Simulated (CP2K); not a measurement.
# CH2BCl2F (SMILES FB(Cl)CCl) at PBE0/TZV2P-MOLOPT-PBE0-GTH (core potential)

What is the energy change on altering one bond length of CH2BCl2F at PBE0/TZV2P-MOLOPT-PBE0-GTH (core potential)? 

The results are computed with CP2K 2026.2.

### Step 1. Starting point

CH2BCl2F: 7 atoms, total charge 0, spin state singlet. As SMILES, `FB(Cl)CCl`. The coordinates come from a PBE0-D4/def2-TZVP relaxation. This is one conformer, not always the lowest.

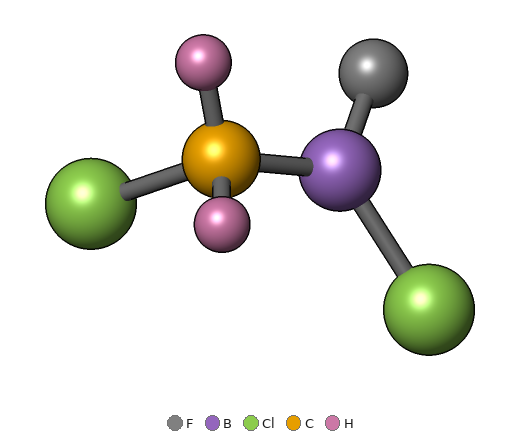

Viewed from a chosen angle; fluorine grey, boron purple, chlorine green, carbon amber, hydrogen pink.

### Step 2. The energy at PBE0/TZV2P-MOLOPT-PBE0-GTH (core potential)

Input file molecule.inp:

```
&GLOBAL
 PROJECT_NAME molecule
 RUN_TYPE ENERGY
 PRINT_LEVEL MEDIUM
&END GLOBAL

&FORCE_EVAL
 METHOD Quickstep
 &DFT
  BASIS_SET_FILE_NAME BASIS_MOLOPT_UZH
  BASIS_SET_FILE_NAME BASIS_ADMM_UZH
  POTENTIAL_FILE_NAME POTENTIAL_UZH
  &QS
   METHOD GPW
   EPS_DEFAULT 1.0E-10
  &END QS
  &MGRID
   CUTOFF 400
   REL_CUTOFF 50
   NGRIDS 4
  &END MGRID
  &POISSON
   PERIODIC NONE
   POISSON_SOLVER MULTIPOLE
  &END POISSON
  &SCF
   SCF_GUESS ATOMIC
   EPS_SCF 1.0E-06
   MAX_SCF 50
   &OT
    MINIMIZER DIIS
    PRECONDITIONER FULL_SINGLE_INVERSE
   &END OT
   &OUTER_SCF
    EPS_SCF 1.0E-06
    MAX_SCF 8
   &END OUTER_SCF
  &END SCF
  &XC
   &XC_FUNCTIONAL
    &PBE
     SCALE_X 0.75
     SCALE_C 1.0
    &END PBE
   &END XC_FUNCTIONAL
   &HF
    FRACTION 0.25
    &SCREENING
     EPS_SCHWARZ 1.0E-09
    &END SCREENING
    &MEMORY
     MAX_MEMORY 1050
    &END MEMORY
   &END HF
  &END XC
  &AUXILIARY_DENSITY_MATRIX_METHOD
   ADMM_TYPE ADMMS
   EXCH_CORRECTION_FUNC PBEX
  &END AUXILIARY_DENSITY_MATRIX_METHOD
  &PRINT
   &MOMENTS
    PERIODIC F
    REFERENCE COM
    MAX_MOMENT 1
   &END MOMENTS
   &MO_CUBES
    NLUMO 5
    NHOMO -1
    WRITE_CUBE F
   &END MO_CUBES
   &HIRSHFELD OFF
   &END HIRSHFELD
  &END PRINT
 &END DFT
 &SUBSYS
  &CELL
   ABC 9.9 10.6 9.5
   PERIODIC NONE
  &END CELL
  &COORD
   UNIT bohr
   F      2.7389690    -1.4516876     1.9250640
   B      0.6706638    -1.4114364     0.5482095
   Cl    -0.4695969    -4.2777730    -0.6302237
   C     -0.6740653     1.1642603    -0.0400622
   Cl     0.9159503     2.2748523    -2.8221170
   H     -0.3960866     2.5781534     1.4303337
   H     -2.6701830     0.9951298    -0.4975649
  &END COORD
  &TOPOLOGY
   &CENTER_COORDINATES
   &END CENTER_COORDINATES
  &END TOPOLOGY
  &KIND F
   BASIS_SET ORB TZV2P-MOLOPT-PBE0-GTH-q7
   BASIS_SET AUX_FIT admm-tzp-q7
   POTENTIAL GTH-PBE0-q7
  &END KIND
  &KIND B
   BASIS_SET ORB TZV2P-MOLOPT-PBE0-GTH-q3
   BASIS_SET AUX_FIT admm-tzp-q3
   POTENTIAL GTH-PBE0-q3
  &END KIND
  &KIND Cl
   BASIS_SET ORB TZV2P-MOLOPT-PBE0-GTH-q7
   BASIS_SET AUX_FIT admm-tzp-q7
   POTENTIAL GTH-PBE0-q7
  &END KIND
  &KIND C
   BASIS_SET ORB TZV2P-MOLOPT-PBE0-GTH-q4
   BASIS_SET AUX_FIT admm-tzp-q4
   POTENTIAL GTH-PBE0-q4
  &END KIND
  &KIND H
   BASIS_SET ORB TZV2P-MOLOPT-PBE0-GTH-q1
   BASIS_SET AUX_FIT admm-tzp-q1
   POTENTIAL GTH-PBE0-q1
  &END KIND
 &END SUBSYS
&END FORCE_EVAL
```

The run is started by

```
$ OMP_NUM_THREADS=1 cp2k.psmp -i molecule.inp > molecule.out 2>&1
```

Standard output:

```text
CP2K| version string:                                       CP2K version 2026.2
[...]
 GLOBAL| Method name                                                        CP2K
[...]
 GLOBAL| Run type                                                         ENERGY
[...]
 DFT| Spin restricted Kohn-Sham (RKS) calculation                            RKS
 DFT| Multiplicity                                                             1
[...]
 DFT| Charge                                                                   0
[...]
 FUNCTIONAL| PBE:
 QS| Method:                                                                 GPW
[...]
 QS| Density cutoff [a.u.]:                                                200.0
[...]
 QS| Relative density cutoff [a.u.]:                                        25.0
[...]
                             - Atoms:                                          7
[...]
                             - Spherical basis functions:                    173
[...]
 Number of electrons:                                                         30
[...]
     1 OT DIIS     0.80E-01    5.0     0.10885051       -61.3301709927 -6.13E+01
[...]
    47 OT DIIS     0.80E-01    2.5     0.00000097       -63.9917094221 -1.10E-09
  *** SCF run converged in    47 steps ***
[...]
  Overlap energy of the core charge distribution:               0.00000122160788
  Self energy of the core charge distribution:               -154.94753927965880
  Core Hamiltonian energy:                                     40.80160159436338
  Hartree energy:                                              64.17485839405933
  Exchange-correlation energy:                                -10.79964289808424
  Hartree-Fock Exchange energy:                                -3.22098845440797
  Total energy:                                               -63.99170942212043
[...]
                     Mulliken Population Analysis
 #  Atom  Element  Kind  Atomic population                           Net charge
       1     F        1          7.262780                             -0.262780
       2     B        2          2.450897                              0.549103
       3     Cl       3          7.230578                             -0.230578
       4     C        4          4.015090                             -0.015090
       5     Cl       3          7.229602                             -0.229602
       6     H        5          0.905855                              0.094145
       7     H        5          0.905199                              0.094801
 # Total charge                             30.000000                  0.000000
[...]
  Dipole moment [Debye]
    X= -0.1409805E+01 Y=  0.5657360E+00 Z=  0.9997515E+00  Total=      1.8185465
[...]
 HOMO - LUMO gap [eV] :    7.306266
 ENERGY| Total FORCE_EVAL ( QS ) energy [hartree]            -63.991709422120429
[...]
```

Wall time 2 min (1 thread of Arm Neoverse V1, shared host); peak memory 0.93 GiB.

### Step 3. The distorted shape

Input file gas.inp:

```
&GLOBAL
  PROJECT gas
  RUN_TYPE ENERGY
  PRINT_LEVEL MEDIUM
&END GLOBAL

&FORCE_EVAL
  METHOD Quickstep
  &DFT
    BASIS_SET_FILE_NAME BASIS_MOLOPT_UZH
    BASIS_SET_FILE_NAME BASIS_ADMM_UZH
    POTENTIAL_FILE_NAME POTENTIAL_UZH
    &QS
      METHOD GPW
      EPS_DEFAULT 1.0E-10
    &END QS
    &MGRID
      CUTOFF 400
      REL_CUTOFF 50
      NGRIDS 4
    &END MGRID
    &POISSON
      PERIODIC NONE
      POISSON_SOLVER MULTIPOLE
    &END POISSON
    &SCF
      SCF_GUESS ATOMIC
      EPS_SCF 1.0E-06
      MAX_SCF 30
      &OT
        MINIMIZER DIIS
        PRECONDITIONER FULL_ALL
      &END OT
      &OUTER_SCF
        EPS_SCF 1.0E-06
        MAX_SCF 8
      &END OUTER_SCF
    &END SCF
    &XC
      &XC_FUNCTIONAL
        &PBE
          SCALE_X 0.75
          SCALE_C 1.0
        &END PBE
      &END XC_FUNCTIONAL
      &HF
        FRACTION 0.25
        &SCREENING
          EPS_SCHWARZ 1.0E-09
        &END SCREENING
        &MEMORY
          MAX_MEMORY 1050
        &END MEMORY
      &END HF
    &END XC
    &AUXILIARY_DENSITY_MATRIX_METHOD
      ADMM_TYPE ADMMS
      EXCH_CORRECTION_FUNC PBEX
    &END AUXILIARY_DENSITY_MATRIX_METHOD
    &PRINT
      &MOMENTS
        PERIODIC F
        REFERENCE COM
        MAX_MOMENT 1
      &END MOMENTS
      &MO_CUBES
        NLUMO 1
        NHOMO -1
        WRITE_CUBE F
      &END MO_CUBES
      &HIRSHFELD OFF
      &END HIRSHFELD
    &END PRINT
  &END DFT
  &SUBSYS
    &CELL
      ABC 10.2 10.6 9.5
      PERIODIC NONE
    &END CELL
    &COORD
      UNIT bohr
      F      3.3378195    -1.4009466     2.0623186
      B      1.2695142    -1.3606954     0.6854641
      Cl     0.1292535    -4.2270320    -0.4929691
      C     -0.0752149     1.2150013     0.0971924
      Cl     1.5148007     2.3255933    -2.6848624
      H      0.2027638     2.6288944     1.5675883
      H     -2.6701830     0.9951298    -0.4975649
    &END COORD
    &TOPOLOGY
      &CENTER_COORDINATES
      &END CENTER_COORDINATES
    &END TOPOLOGY
    &KIND F
      BASIS_SET ORB TZV2P-MOLOPT-PBE0-GTH-q7
      BASIS_SET AUX_FIT admm-tzp-q7
      POTENTIAL GTH-PBE0-q7
    &END KIND
    &KIND B
      BASIS_SET ORB TZV2P-MOLOPT-PBE0-GTH-q3
      BASIS_SET AUX_FIT admm-tzp-q3
      POTENTIAL GTH-PBE0-q3
    &END KIND
    &KIND Cl
      BASIS_SET ORB TZV2P-MOLOPT-PBE0-GTH-q7
      BASIS_SET AUX_FIT admm-tzp-q7
      POTENTIAL GTH-PBE0-q7
    &END KIND
    &KIND C
      BASIS_SET ORB TZV2P-MOLOPT-PBE0-GTH-q4
      BASIS_SET AUX_FIT admm-tzp-q4
      POTENTIAL GTH-PBE0-q4
    &END KIND
    &KIND H
      BASIS_SET ORB TZV2P-MOLOPT-PBE0-GTH-q1
      BASIS_SET AUX_FIT admm-tzp-q1
      POTENTIAL GTH-PBE0-q1
    &END KIND
  &END SUBSYS
&END FORCE_EVAL
```

The run is started by

```
$ OMP_NUM_THREADS=1 cp2k.psmp -i gas.inp -o gas.out
```

Standard output, shortened:

```text
CP2K| version string:                                       CP2K version 2026.2
[...]
 GLOBAL| Method name                                                        CP2K
[...]
 GLOBAL| Run type                                                         ENERGY
[...]
 DFT| Spin restricted Kohn-Sham (RKS) calculation                            RKS
 DFT| Multiplicity                                                             1
[...]
 DFT| Charge                                                                   0
[...]
 FUNCTIONAL| PBE:
 QS| Method:                                                                 GPW
[...]
 QS| Density cutoff [a.u.]:                                                200.0
[...]
 QS| Relative density cutoff [a.u.]:                                        25.0
[...]
                             - Atoms:                                          7
[...]
                             - Spherical basis functions:                    173
[...]
 Number of electrons:                                                         30
[...]
     1 OT DIIS     0.15E+00    5.1     0.11478429       -61.3811773253 -6.14E+01
[...]
     3 OT DIIS     0.15E+00    2.5     0.00000051       -63.9535528511 -9.32E-10
  *** SCF run converged in     3 steps ***
[...]
  Overlap energy of the core charge distribution:               0.00000084235668
  Self energy of the core charge distribution:               -154.94753927965880
  Core Hamiltonian energy:                                     40.55068024921741
  Hartree energy:                                              64.36920260107638
  Exchange-correlation energy:                                -10.73067336320695
  Hartree-Fock Exchange energy:                                -3.19522390087481
  Total energy:                                               -63.95355285109009
[...]
                     Mulliken Population Analysis
 #  Atom  Element  Kind  Atomic population                           Net charge
       1     F        1          7.260176                             -0.260176
       2     B        2          2.451816                              0.548184
       3     Cl       3          7.228541                             -0.228541
[...]
  Dipole moment [Debye]
    X= -0.1284140E+01 Y=  0.6050684E+00 Z=  0.9312240E+00  Total=      1.6977340
[...]
 HOMO - LUMO gap [eV] :    7.289276
 ENERGY| Total FORCE_EVAL ( QS ) energy [hartree]            -63.953552851090087
[...]
```

Wall time 89 s (1 thread of Arm Neoverse V1, shared host); peak memory 0.96 GiB.

### Step 4. What came out

At PBE0/TZV2P-MOLOPT-PBE0-GTH (core potential):

| quantity | value |
| --- | --- |
| first shape: total energy | -63.99171 Eh |
| first shape: dipole moment | 1.82 D |
| first shape: HOMO energy | -8.63 eV |
| first shape: LUMO energy | -1.32 eV |
| first shape: HOMO–LUMO gap | 7.31 eV |
| distorted shape: total energy | -63.95355 Eh |
| distorted shape: dipole moment | 1.70 D |
| distorted shape: HOMO energy | -8.62 eV |
| distorted shape: LUMO energy | -1.33 eV |
| distorted shape: HOMO–LUMO gap | 7.29 eV |
| energy change with the C4–H7 bond stretched from 1.087 to 1.414 Å | 1.038 eV |

With the C4–H7 bond stretched from 1.087 to 1.414 Å the energy rises by 1.04 eV (100 kJ/mol).
